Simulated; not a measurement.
# States layer by layer in Ga₂Se₂ bilayer

The density of states of Ga₂Se₂ bilayer, projected onto the atoms of each layer (LDA, 36 × 36 k-points in the plane). Symbols along the top name the layers, the dashed line is the valence edge. The brightest or darkest 1 % of values share one colour.

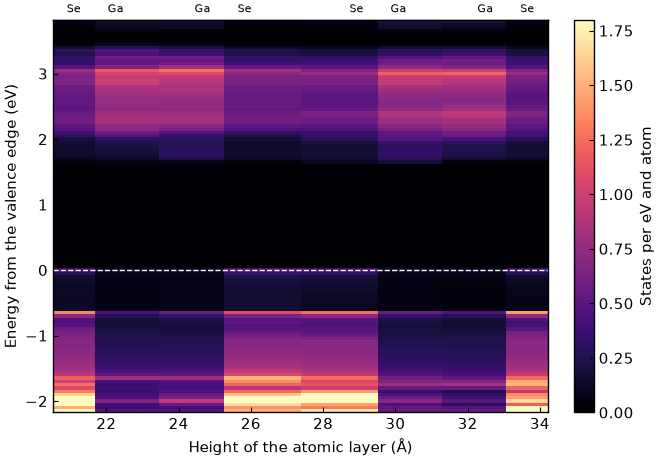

On this mesh of k-points the gap is 1.55 eV, and no layer has states in it. In the top 1 eV of the valence band the Se layers at 21.1, 25.8 and 28.9 Å have the most states per atom (0.33 per eV), in the lowest 1 eV of the conduction band the Ga layers at 30.1 and 32.5 Å (0.46). The sheet is a model: the run doesn't tell whether it can be made.

Values given without a source come from calculations.

Measured cost: 3 min on 8 threads of Arm Neoverse V1, shared host (SCF, bands and DOS, LDA, GaSe, 8 atoms, k-mesh 36×36×1, cutoff 420 eV).
